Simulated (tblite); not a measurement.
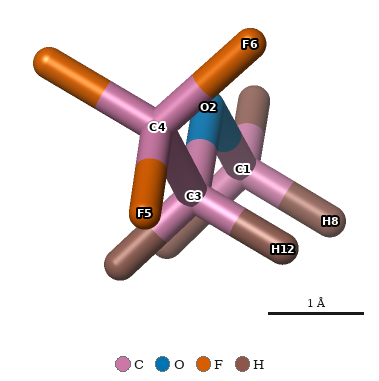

*The structure as given in the input (stick view, seen at an oblique angle; atoms are numbered from 1 in the order of the input).*

Bond lengths as drawn: C–C 1.57 Å, C–F 1.33 to 1.36 Å, C–H 1.07 to 1.16 Å and C–O 1.40 to 1.44 Å.

Geometry relaxation, with input and output: C3H5F3O

System: C3H5F3O.
Method: IPEA1-xTB, R-SCC, ddPCM solvent (tblite 0.8.0).

The geometry: force field.

**The program's output**
```
Step     Time          Energy          fmax
BFGS:    0 19:34:19     -844.813328        2.645092
BFGS:    1 19:34:19     -844.986569        0.827475
BFGS:    2 19:34:19     -845.015232        0.466283
converged: True after 2 steps
Energy: -19486.514331 kcal/mol
Dipole: 4.6698 D
C1 +0.0309
O2 -0.2583
C3 +0.0750
C4 +0.3362
F5 -0.1550
F6 -0.1553
F7 -0.1562
H8 +0.0469
H9 +0.0515
H10 +0.0494
H11 +0.0670
H12 +0.0679
Final positions (angstrom):
C     -0.484189    -1.875037     0.117242
O     -0.774733    -0.475928     0.168019
C      0.374091     0.307547    -0.087413
C      0.062861     1.799258    -0.037687
F      1.177776     2.537589    -0.264605
F     -0.836984     2.161849    -0.964313
F     -0.416989     2.170956     1.161064
H     -0.104014    -2.149912    -0.873744
H     -1.402775    -2.443541     0.284880
H      0.269788    -2.164746     0.857428
H      1.159756     0.111565     0.651700
H      0.793213     0.075300    -1.073271
largest displacement 0.0363 angstrom
```

**Trajectory as extended XYZ (Å, eV, eV/Å), 3 frames, from step=0 to step=2**
```
12
Properties=species:S:1:pos:R:3:forces:R:3 step=0 energy=-844.81333
C    -0.5065   -1.8669    0.0954    1.5171  -0.6982   2.0512
O    -0.7992   -0.4966    0.1685    1.2199   1.3297  -0.1180
C     0.3827    0.2926   -0.0793   -1.1886   0.9761  -0.8019
C     0.0683    1.8330   -0.0254   -0.1039  -1.8493  -0.6514
F     1.1968    2.5515   -0.2710   -0.7917  -0.4291   0.2693
F    -0.8470    2.1645   -0.9764    0.5073  -0.0687   0.5838
F    -0.4201    2.1694    1.1664    0.1062   0.1922  -0.1579
H    -0.1096   -2.1490   -0.8600    0.3654  -0.1493  -1.0575
H    -1.3986   -2.4538    0.2796   -0.3461   0.2384   0.1703
H     0.2936   -2.1770    0.8740   -1.4669   0.6451  -1.2146
H     1.1584    0.1150    0.6419    0.4257  -0.2858   0.7612
H     0.7990    0.0722   -1.0744   -0.2444   0.0989   0.1656
12
Properties=species:S:1:pos:R:3:forces:R:3 step=1 energy=-844.98657
C    -0.4848   -1.8769    0.1247   -0.1214   0.2143  -0.7830
O    -0.7818   -0.4776    0.1668    0.3877  -0.0233   0.1027
C     0.3657    0.3065   -0.0908    0.7547  -0.0342   0.3377
C     0.0668    1.8066   -0.0347   -0.2825  -0.3387  -0.1491
F     1.1855    2.5454   -0.2671   -0.4854  -0.5307   0.1595
F    -0.8397    2.1635   -0.9681    0.1494  -0.1164   0.2137
F    -0.4186    2.1721    1.1641    0.1067  -0.1099  -0.2114
H    -0.1044   -2.1511   -0.8751   -0.0135   0.1074   0.2191
H    -1.4035   -2.4504    0.2820    0.0957   0.4830   0.1928
H     0.2726   -2.1678    0.8567   -0.0491   0.1541   0.1931
H     1.1645    0.1109    0.6528   -0.3987   0.0799  -0.1646
H     0.7955    0.0736   -1.0720   -0.1435   0.1144  -0.1104
12
Properties=species:S:1:pos:R:3:forces:R:3 step=2 energy=-845.01523
C    -0.4842   -1.8750    0.1172   -0.0841   0.2640  -0.2955
O    -0.7747   -0.4759    0.1680    0.2753  -0.0342   0.0642
C     0.3741    0.3075   -0.0874    0.2779  -0.1305  -0.0256
C     0.0629    1.7993   -0.0377   -0.1348  -0.1738   0.0339
F     1.1778    2.5376   -0.2646   -0.2041  -0.3811   0.0687
F    -0.8370    2.1618   -0.9643   -0.0621  -0.1529   0.0122
F    -0.4170    2.1710    1.1611   -0.0078  -0.1493  -0.0522
H    -0.1040   -2.1499   -0.8737    0.0649   0.0457  -0.0516
H    -1.4028   -2.4435    0.2849    0.0444   0.4425   0.1401
H     0.2698   -2.1648    0.8574   -0.0758   0.1333   0.0956
H     1.1598    0.1116    0.6517   -0.0317   0.0296   0.1055
H     0.7932    0.0753   -1.0733   -0.0622   0.1066  -0.0954
```

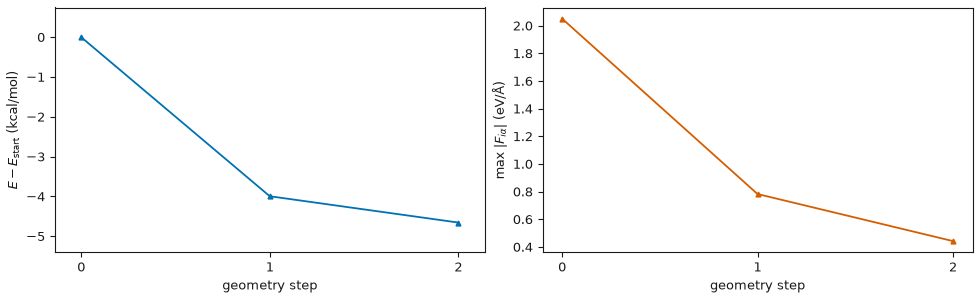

*Progress of the relaxation, step by step (steps are counted from 0).*

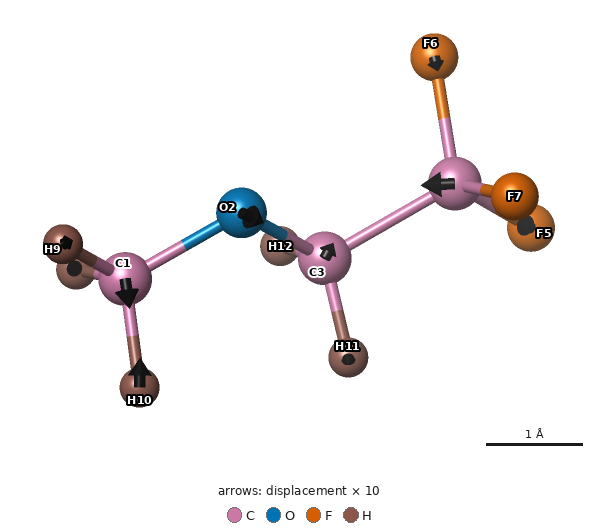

*The starting structure with the displacements as black arrows, magnified 10 times (ball-and-stick view, seen at a tilt). The two geometries are laid on each other by the best rigid fit.*

Over 2 geometry steps the energy falls by 4.66 kcal/mol. Largest force component: 2.1 eV/Å at the start, 0.44 eV/Å at the end. C4 moves most after the best rigid fit: 0.036 Å. Largest moves by element: C 0.036 Å, O 0.032 Å, H 0.031 Å, F 0.024 Å. Among the contacts that change: C1–H10 1.159 → 1.096 Å, C3–C4 1.573 → 1.525 Å, O2–C3 1.443 → 1.414 Å, C1–O2 1.403 → 1.430 Å. Among the angles that change: F5–C4–F7 109.4° → 107.0°, O2–C1–H8 112.4° → 110.4°. (Atoms are counted from 1 in the order of the input.)

The run was set up as follows.

**Input (calc.py)**
```python
import json
import numpy as np
from ase.io import read
from tblite.ase import TBLite
from ase.units import kcal, mol as mol_
from ase.units import Debye
from ase.optimize import BFGS

atoms = read("input.xyz")
start = atoms.get_positions()

atoms.calc = TBLite(method="IPEA1-xTB", solvation=("ddX", 2.38, "pcm"), verbosity=0)
opt = BFGS(atoms, trajectory="opt.traj", logfile="-")
done = opt.run(fmax=0.5, steps=400)
print("converged:", done, "after", opt.nsteps, "steps")
print(f"Energy: {atoms.get_potential_energy() / (kcal / mol_):.6f} kcal/mol")
print(f"Dipole: {np.linalg.norm(atoms.get_dipole_moment()) / Debye:.4f} D")
for a, q in zip(atoms, atoms.get_charges()):
    print(f"{a.symbol}{a.index + 1} {q:+.4f}")
print("Final positions (angstrom):")
for a in atoms:
    print(f"{a.symbol:<2} {a.x:12.6f} {a.y:12.6f} {a.z:12.6f}")
print(f"largest displacement {np.linalg.norm(atoms.positions - start, axis=1).max():.4f} angstrom")
json.dump(dict(energy=atoms.get_potential_energy(), forces=atoms.get_forces().tolist(), dipole=atoms.get_dipole_moment().tolist(), charges=atoms.get_charges().tolist(),
               symbols=atoms.get_chemical_symbols(), start=start.tolist(), final=atoms.positions.tolist(), success=bool(done)), open("results.json", "w"))
```

**File input.xyz**
```
12

C     -0.506500    -1.866900     0.095400
O     -0.799200    -0.496600     0.168500
C      0.382700     0.292600    -0.079300
C      0.068300     1.833000    -0.025400
F      1.196800     2.551500    -0.271000
F     -0.847000     2.164500    -0.976400
F     -0.420100     2.169400     1.166400
H     -0.109600    -2.149000    -0.860000
H     -1.398600    -2.453800     0.279600
H      0.293600    -2.177000     0.874000
H      1.158400     0.115000     0.641900
H      0.799000     0.072200    -1.074400
```

Launched with:
```bash
python calc.py
```

**Key numbers**

```csv
quantity,value
outcome,converged
total energy,−31.053737 hartree
largest force,0.466 eV/Å
dipole moment,4.67 D
hardware,"1 thread of Intel Xeon (Granite Rapids), 16 GiB of memory available, shared host"
wall time,1.4 s
peak memory,0.095 GiB
```

**Notes**

Settings chosen away from the usual ones: fmax. These settings are looser than, or depart from, a standard set-up, so the numbers are not reference values for this system.
